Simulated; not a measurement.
Run report: SiN$_{2}$H$_{4}$, molecular dynamics (part 1 of 2)

System: SiN$_{2}$H$_{4}$.
Method: RKS B3LYP/def2-SVP.

It belongs to a series of runs on one base structure; here: dynamics from the highest image of the converged band. Figures and captions count atoms from 1; the log counts them from 0 in places.

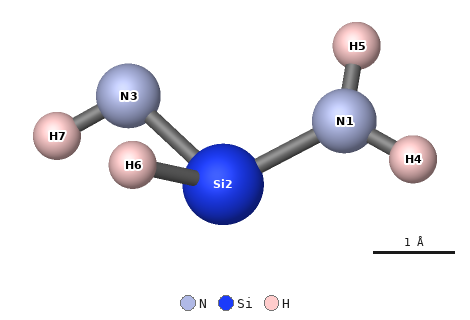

Figure 1. The input geometry (ball-and-stick view, seen at a tilt; atoms are numbered from 1 in the order of the input).

The input
```yaml
crystal:
  periodic: [false, false, false]
  atoms:
    - { symbol: "N", position_ang: [-1.241338, 0.39932, -0.337889] }
    - { symbol: Si, position_ang: [0.156965, -0.592666, -0.375569] }
    - { symbol: "N", position_ang: [1.1289, -0.266875, 0.974891] }
    - { symbol: H, position_ang: [-1.981374, 0.343656, -1.028711] }
    - { symbol: H, position_ang: [-1.50228, 0.93517, 0.488373] }
    - { symbol: H, position_ang: [1.552657, -0.000617, -0.710685] }
    - { symbol: H, position_ang: [1.947769, -0.88599, 0.943892] }
basis:
  gaussian: { orbitals: def2-SVP }
hamiltonian:
  xc: b3lyp
md:
  timestep: 0.5
  n_steps: 161
  ensemble: nve
  temperature: 300.0
  initial_velocities: maxwell_boltzmann
  seed: 9761
```

Hardware: 1 thread of Intel Xeon @ 2.50GHz (Skylake/Cascade Lake), 189 GiB of memory available, shared host.

Launch command:
```bash
dft run input.yaml --threads 1 --pin off --max-ram 2048MiB --backend cpu --events-out ev --progress --plain --runs-dir out
```

What the program printed
```
Engine: dft, x86_64-unknown-linux-gnu
Functional definition: B3LYP
  parameter a0 = 0.2
  parameter ax = 0.72
  parameter ac = 0.81
  exchange = (1 - a0 - ax)*slater_x + ax*b88_x + a0*exact_x
  correlation = (1 - ac)*vwn_rpa_c + ac*lyp_c
711 factors; integrals over basis functions are off by at most 3.1e-4 eV
mean field evaluation 1: about -10900.1572 eV, gradient 8.3e1 eV
mean field evaluation 2: about -10824.8329 eV, gradient 1.6e2 eV
mean field evaluation 4: about -10914.1729 eV, gradient 2.9e1 eV
mean field evaluation 8: about -10916.1690 eV, gradient 1.2e-1 eV
mean field evaluation 16: about -10916.1696 eV, gradient 4.1e-5 eV
mean field -10916.16962385 eV, -401.1618344309 hartree, gradient 4.1e-5 eV, S^2 0.000000; 0 other end points of the search recorded, 0 dependent functions left out
the calculation of the forces begins
reference -10916.16984484 eV, -401.1618425522 hartree; 16, 16 occupied and 50, 50 virtual orbitals, 711 factors
md step     0: t =     0.00 fs  T =   300.0 K  F+E_penalty+E_count = -10916.16962385 eV  E_kin = 0.193890 eV  conserved = -10915.97573385 eV  (26 SCF iters)
these checks for a lower state are left out or cut short: starts, cluster_reference, orbital_swaps, neighbouring_geometries, increment
711 factors; integrals over basis functions are off by at most 3.1e-4 eV
mean field -10916.16461294 eV, -401.1616502834 hartree, gradient 2.8e-5 eV, S^2 0.000000; 0 other end points of the search recorded, 0 dependent functions left out
the calculation of the forces begins
reference -10916.16483375 eV, -401.1616583982 hartree; 16, 16 occupied and 50, 50 virtual orbitals, 711 factors
md step     1: t =     0.50 fs  T =   292.4 K  F+E_penalty+E_count = -10916.16461294 eV  E_kin = 0.188998 eV  conserved = -10915.97561542 eV  (26 SCF iters)
[... from here on the SCF iterations and repeated set-up lines of each step are left out, up to the last step ...]
md step     2: t =     1.00 fs  T =   272.7 K  F+E_penalty+E_count = -10916.15152707 eV  E_kin = 0.176248 eV  conserved = -10915.97527922 eV  (27 SCF iters)
md step     3: t =     1.50 fs  T =   248.6 K  F+E_penalty+E_count = -10916.13554746 eV  E_kin = 0.160672 eV  conserved = -10915.97487579 eV  (27 SCF iters)
md step     4: t =     2.00 fs  T =   229.3 K  F+E_penalty+E_count = -10916.12281277 eV  E_kin = 0.148188 eV  conserved = -10915.97462480 eV  (26 SCF iters)
md step     5: t =     2.50 fs  T =   220.4 K  F+E_penalty+E_count = -10916.11712685 eV  E_kin = 0.142458 eV  conserved = -10915.97466926 eV  (27 SCF iters)
md step     6: t =     3.00 fs  T =   221.1 K  F+E_penalty+E_count = -10916.11784187 eV  E_kin = 0.142876 eV  conserved = -10915.97496591 eV  (27 SCF iters)
md step     7: t =     3.50 fs  T =   224.6 K  F+E_penalty+E_count = -10916.12048488 eV  E_kin = 0.145163 eV  conserved = -10915.97532186 eV  (27 SCF iters)
md step     8: t =     4.00 fs  T =   222.9 K  F+E_penalty+E_count = -10916.11961479 eV  E_kin = 0.144077 eV  conserved = -10915.97553782 eV  (27 SCF iters)
md step     9: t =     4.50 fs  T =   210.9 K  F+E_penalty+E_count = -10916.11184423 eV  E_kin = 0.136320 eV  conserved = -10915.97552379 eV  (27 SCF iters)
md step    10: t =     5.00 fs  T =   188.7 K  F+E_penalty+E_count = -10916.09728856 eV  E_kin = 0.121975 eV  conserved = -10915.97531363 eV  (26 SCF iters)
md step    11: t =     5.50 fs  T =   161.1 K  F+E_penalty+E_count = -10916.07913612 eV  E_kin = 0.104126 eV  conserved = -10915.97501051 eV  (28 SCF iters)
md step    12: t =     6.00 fs  T =   135.2 K  F+E_penalty+E_count = -10916.06209241 eV  E_kin = 0.087366 eV  conserved = -10915.97472667 eV  (28 SCF iters)
md step    13: t =     6.50 fs  T =   117.7 K  F+E_penalty+E_count = -10916.05061765 eV  E_kin = 0.076070 eV  conserved = -10915.97454721 eV  (28 SCF iters)
md step    14: t =     7.00 fs  T =   113.0 K  F+E_penalty+E_count = -10916.04754899 eV  E_kin = 0.073031 eV  conserved = -10915.97451829 eV  (28 SCF iters)
md step    15: t =     7.50 fs  T =   121.8 K  F+E_penalty+E_count = -10916.05334176 eV  E_kin = 0.078697 eV  conserved = -10915.97464504 eV  (27 SCF iters)
md step    16: t =     8.00 fs  T =   141.0 K  F+E_penalty+E_count = -10916.06599052 eV  E_kin = 0.091100 eV  conserved = -10915.97489039 eV  (27 SCF iters)
md step    17: t =     8.50 fs  T =   164.7 K  F+E_penalty+E_count = -10916.08165093 eV  E_kin = 0.106477 eV  conserved = -10915.97517392 eV  (27 SCF iters)
md step    18: t =     9.00 fs  T =   186.6 K  F+E_penalty+E_count = -10916.09595457 eV  E_kin = 0.120575 eV  conserved = -10915.97537964 eV  (26 SCF iters)
md step    19: t =     9.50 fs  T =   201.9 K  F+E_penalty+E_count = -10916.10584616 eV  E_kin = 0.130458 eV  conserved = -10915.97538795 eV  (27 SCF iters)
md step    20: t =    10.00 fs  T =   210.8 K  F+E_penalty+E_count = -10916.11140389 eV  E_kin = 0.136267 eV  conserved = -10915.97513710 eV  (27 SCF iters)
md step    21: t =    10.50 fs  T =   219.7 K  F+E_penalty+E_count = -10916.11668982 eV  E_kin = 0.142000 eV  conserved = -10915.97468995 eV  (27 SCF iters)
md step    22: t =    11.00 fs  T =   239.0 K  F+E_penalty+E_count = -10916.12869301 eV  E_kin = 0.154456 eV  conserved = -10915.97423684 eV  (27 SCF iters)
md step    23: t =    11.50 fs  T =   279.2 K  F+E_penalty+E_count = -10916.15440592 eV  E_kin = 0.180415 eV  conserved = -10915.97399105 eV  (27 SCF iters)
md step    24: t =    12.00 fs  T =   346.0 K  F+E_penalty+E_count = -10916.19764305 eV  E_kin = 0.223612 eV  conserved = -10915.97403132 eV  (27 SCF iters)
md step    25: t =    12.50 fs  T =   438.9 K  F+E_penalty+E_count = -10916.25788585 eV  E_kin = 0.283648 eV  conserved = -10915.97423789 eV  (26 SCF iters)
md step    26: t =    13.00 fs  T =   553.4 K  F+E_penalty+E_count = -10916.33207382 eV  E_kin = 0.357686 eV  conserved = -10915.97438737 eV  (26 SCF iters)
md step    27: t =    13.50 fs  T =   686.5 K  F+E_penalty+E_count = -10916.41798505 eV  E_kin = 0.443673 eV  conserved = -10915.97431166 eV  (27 SCF iters)
md step    28: t =    14.00 fs  T =   840.0 K  F+E_penalty+E_count = -10916.51688422 eV  E_kin = 0.542895 eV  conserved = -10915.97398916 eV  (26 SCF iters)
md step    29: t =    14.50 fs  T =  1021.9 K  F+E_penalty+E_count = -10916.63402168 eV  E_kin = 0.660482 eV  conserved = -10915.97354000 eV  (26 SCF iters)
md step    30: t =    15.00 fs  T =  1243.7 K  F+E_penalty+E_count = -10916.77696518 eV  E_kin = 0.803780 eV  conserved = -10915.97318547 eV  (26 SCF iters)
md step    31: t =    15.50 fs  T =  1515.0 K  F+E_penalty+E_count = -10916.95237362 eV  E_kin = 0.979157 eV  conserved = -10915.97321627 eV  (25 SCF iters)
md step    32: t =    16.00 fs  T =  1837.8 K  F+E_penalty+E_count = -10917.16172432 eV  E_kin = 1.187746 eV  conserved = -10915.97397840 eV  (25 SCF iters)
md step    33: t =    16.50 fs  T =  2197.9 K  F+E_penalty+E_count = -10917.39631776 eV  E_kin = 1.420495 eV  conserved = -10915.97582306 eV  (25 SCF iters)
md step    34: t =    17.00 fs  T =  2558.6 K  F+E_penalty+E_count = -10917.63251981 eV  E_kin = 1.653647 eV  conserved = -10915.97887243 eV  (25 SCF iters)
md step    35: t =    17.50 fs  T =  2860.2 K  F+E_penalty+E_count = -10917.83093806 eV  E_kin = 1.848561 eV  conserved = -10915.98237677 eV  (25 SCF iters)
md step    36: t =    18.00 fs  T =  3040.4 K  F+E_penalty+E_count = -10917.94877752 eV  E_kin = 1.965011 eV  conserved = -10915.98376631 eV  (28 SCF iters)
md step    37: t =    18.50 fs  T =  3089.6 K  F+E_penalty+E_count = -10917.97626239 eV  E_kin = 1.996776 eV  conserved = -10915.97948614 eV  (27 SCF iters)
md step    38: t =    19.00 fs  T =  3107.9 K  F+E_penalty+E_count = -10917.97962339 eV  E_kin = 2.008664 eV  conserved = -10915.97095944 eV  (27 SCF iters)
md step    39: t =    19.50 fs  T =  3255.8 K  F+E_penalty+E_count = -10918.07256109 eV  E_kin = 2.104251 eV  conserved = -10915.96831007 eV  (27 SCF iters)
md step    40: t =    20.00 fs  T =  3574.9 K  F+E_penalty+E_count = -10918.28684153 eV  E_kin = 2.310461 eV  conserved = -10915.97638071 eV  (27 SCF iters)
md step    41: t =    20.50 fs  T =  3915.8 K  F+E_penalty+E_count = -10918.51639539 eV  E_kin = 2.530757 eV  conserved = -10915.98563875 eV  (25 SCF iters)
md step    42: t =    21.00 fs  T =  4095.5 K  F+E_penalty+E_count = -10918.63517696 eV  E_kin = 2.646922 eV  conserved = -10915.98825485 eV  (25 SCF iters)
md step    43: t =    21.50 fs  T =  4048.6 K  F+E_penalty+E_count = -10918.60234719 eV  E_kin = 2.616623 eV  conserved = -10915.98572376 eV  (25 SCF iters)
md step    44: t =    22.00 fs  T =  3818.9 K  F+E_penalty+E_count = -10918.45002817 eV  E_kin = 2.468129 eV  conserved = -10915.98189897 eV  (25 SCF iters)
md step    45: t =    22.50 fs  T =  3486.4 K  F+E_penalty+E_count = -10918.23200169 eV  E_kin = 2.253277 eV  conserved = -10915.97872436 eV  (25 SCF iters)
md step    46: t =    23.00 fs  T =  3122.6 K  F+E_penalty+E_count = -10917.99465487 eV  E_kin = 2.018125 eV  conserved = -10915.97653000 eV  (25 SCF iters)
md step    47: t =    23.50 fs  T =  2778.4 K  F+E_penalty+E_count = -10917.77078922 eV  E_kin = 1.795697 eV  conserved = -10915.97509256 eV  (25 SCF iters)
md step    48: t =    24.00 fs  T =  2488.2 K  F+E_penalty+E_count = -10917.58226667 eV  E_kin = 1.608117 eV  conserved = -10915.97414984 eV  (25 SCF iters)
md step    49: t =    24.50 fs  T =  2274.7 K  F+E_penalty+E_count = -10917.44365011 eV  E_kin = 1.470117 eV  conserved = -10915.97353285 eV  (24 SCF iters)
md step    50: t =    25.00 fs  T =  2152.9 K  F+E_penalty+E_count = -10917.36461087 eV  E_kin = 1.391450 eV  conserved = -10915.97316120 eV  (24 SCF iters)
md step    51: t =    25.50 fs  T =  2132.2 K  F+E_penalty+E_count = -10917.35104482 eV  E_kin = 1.378024 eV  conserved = -10915.97302119 eV  (24 SCF iters)
md step    52: t =    26.00 fs  T =  2215.8 K  F+E_penalty+E_count = -10917.40521544 eV  E_kin = 1.432063 eV  conserved = -10915.97315211 eV  (24 SCF iters)
md step    53: t =    26.50 fs  T =  2400.6 K  F+E_penalty+E_count = -10917.52513328 eV  E_kin = 1.551488 eV  conserved = -10915.97364540 eV  (24 SCF iters)
md step    54: t =    27.00 fs  T =  2674.5 K  F+E_penalty+E_count = -10917.70319955 eV  E_kin = 1.728548 eV  conserved = -10915.97465108 eV  (24 SCF iters)
md step    55: t =    27.50 fs  T =  3013.6 K  F+E_penalty+E_count = -10917.92404050 eV  E_kin = 1.947665 eV  conserved = -10915.97637585 eV  (24 SCF iters)
md step    56: t =    28.00 fs  T =  3377.0 K  F+E_penalty+E_count = -10918.16159621 eV  E_kin = 2.182570 eV  conserved = -10915.97902635 eV  (24 SCF iters)
md step    57: t =    28.50 fs  T =  3704.0 K  F+E_penalty+E_count = -10918.37643823 eV  E_kin = 2.393881 eV  conserved = -10915.98255765 eV  (24 SCF iters)
md step    58: t =    29.00 fs  T =  3916.4 K  F+E_penalty+E_count = -10918.51717929 eV  E_kin = 2.531156 eV  conserved = -10915.98602335 eV  (24 SCF iters)
md step    59: t =    29.50 fs  T =  3943.1 K  F+E_penalty+E_count = -10918.53519778 eV  E_kin = 2.548440 eV  conserved = -10915.98675766 eV  (24 SCF iters)
md step    60: t =    30.00 fs  T =  3776.0 K  F+E_penalty+E_count = -10918.42199375 eV  E_kin = 2.440454 eV  conserved = -10915.98153981 eV  (24 SCF iters)
md step    61: t =    30.50 fs  T =  3522.3 K  F+E_penalty+E_count = -10918.24877965 eV  E_kin = 2.276480 eV  conserved = -10915.97230014 eV  (24 SCF iters)
md step    62: t =    31.00 fs  T =  3353.1 K  F+E_penalty+E_count = -10918.13552314 eV  E_kin = 2.167080 eV  conserved = -10915.96844272 eV  (23 SCF iters)
md step    63: t =    31.50 fs  T =  3340.3 K  F+E_penalty+E_count = -10918.13288207 eV  E_kin = 2.158867 eV  conserved = -10915.97401490 eV  (26 SCF iters)
md step    64: t =    32.00 fs  T =  3390.3 K  F+E_penalty+E_count = -10918.17230390 eV  E_kin = 2.191180 eV  conserved = -10915.98112438 eV  (24 SCF iters)
md step    65: t =    32.50 fs  T =  3367.8 K  F+E_penalty+E_count = -10918.16000132 eV  E_kin = 2.176611 eV  conserved = -10915.98339061 eV  (24 SCF iters)
md step    66: t =    33.00 fs  T =  3218.7 K  F+E_penalty+E_count = -10918.06197400 eV  E_kin = 2.080230 eV  conserved = -10915.98174399 eV  (24 SCF iters)
md step    67: t =    33.50 fs  T =  2970.0 K  F+E_penalty+E_count = -10917.89853608 eV  E_kin = 1.919494 eV  conserved = -10915.97904238 eV  (24 SCF iters)
md step    68: t =    34.00 fs  T =  2677.4 K  F+E_penalty+E_count = -10917.70723115 eV  E_kin = 1.730429 eV  conserved = -10915.97680187 eV  (24 SCF iters)
md step    69: t =    34.50 fs  T =  2390.9 K  F+E_penalty+E_count = -10917.52057067 eV  E_kin = 1.545228 eV  conserved = -10915.97534311 eV  (24 SCF iters)
md step    70: t =    35.00 fs  T =  2144.1 K  F+E_penalty+E_count = -10917.36026761 eV  E_kin = 1.385721 eV  conserved = -10915.97454683 eV  (25 SCF iters)
md step    71: t =    35.50 fs  T =  1956.0 K  F+E_penalty+E_count = -10917.23836920 eV  E_kin = 1.264144 eV  conserved = -10915.97422561 eV  (25 SCF iters)
md step    72: t =    36.00 fs  T =  1834.4 K  F+E_penalty+E_count = -10917.15977399 eV  E_kin = 1.185549 eV  conserved = -10915.97422522 eV  (24 SCF iters)
md step    73: t =    36.50 fs  T =  1779.5 K  F+E_penalty+E_count = -10917.12449414 eV  E_kin = 1.150077 eV  conserved = -10915.97441675 eV  (24 SCF iters)
md step    74: t =    37.00 fs  T =  1787.0 K  F+E_penalty+E_count = -10917.12963249 eV  E_kin = 1.154952 eV  conserved = -10915.97468049 eV  (24 SCF iters)
md step    75: t =    37.50 fs  T =  1851.1 K  F+E_penalty+E_count = -10917.17126579 eV  E_kin = 1.196359 eV  conserved = -10915.97490673 eV  (24 SCF iters)
md step    76: t =    38.00 fs  T =  1966.8 K  F+E_penalty+E_count = -10917.24615105 eV  E_kin = 1.271122 eV  conserved = -10915.97502855 eV  (24 SCF iters)
md step    77: t =    38.50 fs  T =  2131.6 K  F+E_penalty+E_count = -10917.35271407 eV  E_kin = 1.377631 eV  conserved = -10915.97508349 eV  (24 SCF iters)
md step    78: t =    39.00 fs  T =  2344.3 K  F+E_penalty+E_count = -10917.49041731 eV  E_kin = 1.515150 eV  conserved = -10915.97526711 eV  (24 SCF iters)
md step    79: t =    39.50 fs  T =  2600.8 K  F+E_penalty+E_count = -10917.65683075 eV  E_kin = 1.680916 eV  conserved = -10915.97591503 eV  (24 SCF iters)
md step    80: t =    40.00 fs  T =  2886.1 K  F+E_penalty+E_count = -10917.84271557 eV  E_kin = 1.865283 eV  conserved = -10915.97743208 eV  (24 SCF iters)
md step    81: t =    40.50 fs  T =  3165.6 K  F+E_penalty+E_count = -10918.02615841 eV  E_kin = 2.045909 eV  conserved = -10915.98024901 eV  (24 SCF iters)
md step    82: t =    41.00 fs  T =  3376.6 K  F+E_penalty+E_count = -10918.16688956 eV  E_kin = 2.182278 eV  conserved = -10915.98461199 eV  (23 SCF iters)
md step    83: t =    41.50 fs  T =  3426.3 K  F+E_penalty+E_count = -10918.20432411 eV  E_kin = 2.214439 eV  conserved = -10915.98988552 eV  (23 SCF iters)
md step    84: t =    42.00 fs  T =  3214.1 K  F+E_penalty+E_count = -10918.07025154 eV  E_kin = 2.077251 eV  conserved = -10915.99300015 eV  (24 SCF iters)
md step    85: t =    42.50 fs  T =  2705.8 K  F+E_penalty+E_count = -10917.73679196 eV  E_kin = 1.748787 eV  conserved = -10915.98800491 eV  (25 SCF iters)
md step    86: t =    43.00 fs  T =  2046.6 K  F+E_penalty+E_count = -10917.29609361 eV  E_kin = 1.322687 eV  conserved = -10915.97340640 eV  (24 SCF iters)
md step    87: t =    43.50 fs  T =  1547.8 K  F+E_penalty+E_count = -10916.96336849 eV  E_kin = 1.000337 eV  conserved = -10915.96303184 eV  (24 SCF iters)
md step    88: t =    44.00 fs  T =  1415.1 K  F+E_penalty+E_count = -10916.88412708 eV  E_kin = 0.914551 eV  conserved = -10915.96957563 eV  (24 SCF iters)
md step    89: t =    44.50 fs  T =  1531.4 K  F+E_penalty+E_count = -10916.97134134 eV  E_kin = 0.989733 eV  conserved = -10915.98160871 eV  (24 SCF iters)
md step    90: t =    45.00 fs  T =  1640.7 K  F+E_penalty+E_count = -10917.04615224 eV  E_kin = 1.060393 eV  conserved = -10915.98575931 eV  (24 SCF iters)
md step    91: t =    45.50 fs  T =  1613.9 K  F+E_penalty+E_count = -10917.02619950 eV  E_kin = 1.043091 eV  conserved = -10915.98310838 eV  (24 SCF iters)
md step    92: t =    46.00 fs  T =  1473.2 K  F+E_penalty+E_count = -10916.93108916 eV  E_kin = 0.952134 eV  conserved = -10915.97895539 eV  (24 SCF iters)
md step    93: t =    46.50 fs  T =  1294.4 K  F+E_penalty+E_count = -10916.81243734 eV  E_kin = 0.836567 eV  conserved = -10915.97587066 eV  (25 SCF iters)
md step    94: t =    47.00 fs  T =  1142.8 K  F+E_penalty+E_count = -10916.71275316 eV  E_kin = 0.738610 eV  conserved = -10915.97414336 eV  (24 SCF iters)
md step    95: t =    47.50 fs  T =  1058.2 K  F+E_penalty+E_count = -10916.65727873 eV  E_kin = 0.683924 eV  conserved = -10915.97335425 eV  (25 SCF iters)
md step    96: t =    48.00 fs  T =  1059.9 K  F+E_penalty+E_count = -10916.65811185 eV  E_kin = 0.684992 eV  conserved = -10915.97311937 eV  (24 SCF iters)
md step    97: t =    48.50 fs  T =  1154.0 K  F+E_penalty+E_count = -10916.71908261 eV  E_kin = 0.745844 eV  conserved = -10915.97323903 eV  (24 SCF iters)
md step    98: t =    49.00 fs  T =  1338.2 K  F+E_penalty+E_count = -10916.83849195 eV  E_kin = 0.864854 eV  conserved = -10915.97363746 eV  (25 SCF iters)
md step    99: t =    49.50 fs  T =  1603.0 K  F+E_penalty+E_count = -10917.01027777 eV  E_kin = 1.036004 eV  conserved = -10915.97427416 eV  (24 SCF iters)
md step   100: t =    50.00 fs  T =  1933.5 K  F+E_penalty+E_count = -10917.22474195 eV  E_kin = 1.249636 eV  conserved = -10915.97510631 eV  (24 SCF iters)
md step   101: t =    50.50 fs  T =  2310.4 K  F+E_penalty+E_count = -10917.46931626 eV  E_kin = 1.493210 eV  conserved = -10915.97610648 eV  (24 SCF iters)
md step   102: t =    51.00 fs  T =  2710.5 K  F+E_penalty+E_count = -10917.72907658 eV  E_kin = 1.751791 eV  conserved = -10915.97728568 eV  (24 SCF iters)
md step   103: t =    51.50 fs  T =  3106.9 K  F+E_penalty+E_count = -10917.98664236 eV  E_kin = 2.007974 eV  conserved = -10915.97866872 eV  (24 SCF iters)
md step   104: t =    52.00 fs  T =  3468.3 K  F+E_penalty+E_count = -10918.22178035 eV  E_kin = 2.241564 eV  conserved = -10915.98021680 eV  (24 SCF iters)
md step   105: t =    52.50 fs  T =  3760.1 K  F+E_penalty+E_count = -10918.41186029 eV  E_kin = 2.430138 eV  conserved = -10915.98172180 eV  (24 SCF iters)
md step   106: t =    53.00 fs  T =  3948.5 K  F+E_penalty+E_count = -10918.53466370 eV  E_kin = 2.551899 eV  conserved = -10915.98276437 eV  (26 SCF iters)
md step   107: t =    53.50 fs  T =  4009.4 K  F+E_penalty+E_count = -10918.57414372 eV  E_kin = 2.591286 eV  conserved = -10915.98285799 eV  (24 SCF iters)
md step   108: t =    54.00 fs  T =  3938.2 K  F+E_penalty+E_count = -10918.52712241 eV  E_kin = 2.545280 eV  conserved = -10915.98184233 eV  (24 SCF iters)
md step   109: t =    54.50 fs  T =  3753.2 K  F+E_penalty+E_count = -10918.40587502 eV  E_kin = 2.425723 eV  conserved = -10915.98015204 eV  (24 SCF iters)
md step   110: t =    55.00 fs  T =  3488.7 K  F+E_penalty+E_count = -10918.23319780 eV  E_kin = 2.254729 eV  conserved = -10915.97846862 eV  (23 SCF iters)
md step   111: t =    55.50 fs  T =  3182.5 K  F+E_penalty+E_count = -10918.03394310 eV  E_kin = 2.056846 eV  conserved = -10915.97709725 eV  (24 SCF iters)
md step   112: t =    56.00 fs  T =  2869.3 K  F+E_penalty+E_count = -10917.83039036 eV  E_kin = 1.854451 eV  conserved = -10915.97593963 eV  (24 SCF iters)
md step   113: t =    56.50 fs  T =  2579.8 K  F+E_penalty+E_count = -10917.64225296 eV  E_kin = 1.667304 eV  conserved = -10915.97494903 eV  (24 SCF iters)
md step   114: t =    57.00 fs  T =  2339.7 K  F+E_penalty+E_count = -10917.48643773 eV  E_kin = 1.512165 eV  conserved = -10915.97427272 eV  (24 SCF iters)
md step   115: t =    57.50 fs  T =  2167.4 K  F+E_penalty+E_count = -10917.37481572 eV  E_kin = 1.400779 eV  conserved = -10915.97403629 eV  (24 SCF iters)
md step   116: t =    58.00 fs  T =  2070.7 K  F+E_penalty+E_count = -10917.31247012 eV  E_kin = 1.338264 eV  conserved = -10915.97420602 eV  (24 SCF iters)
md step   117: t =    58.50 fs  T =  2047.9 K  F+E_penalty+E_count = -10917.29817510 eV  E_kin = 1.323532 eV  conserved = -10915.97464274 eV  (24 SCF iters)
md step   118: t =    59.00 fs  T =  2090.8 K  F+E_penalty+E_count = -10917.32646966 eV  E_kin = 1.351277 eV  conserved = -10915.97519236 eV  (24 SCF iters)
md step   119: t =    59.50 fs  T =  2188.3 K  F+E_penalty+E_count = -10917.39001887 eV  E_kin = 1.414280 eV  conserved = -10915.97573928 eV  (24 SCF iters)
md step   120: t =    60.00 fs  T =  2328.8 K  F+E_penalty+E_count = -10917.48136108 eV  E_kin = 1.505117 eV  conserved = -10915.97624444 eV  (24 SCF iters)
```

Time and hardware: the B3LYP/def2-SVP dynamics run behind this (7 atoms in its input) took 9.5 min (wall time) on one thread of Intel Xeon at 2.5 GHz (Skylake/Cascade Lake). The machine was shared, and the program was a development build.
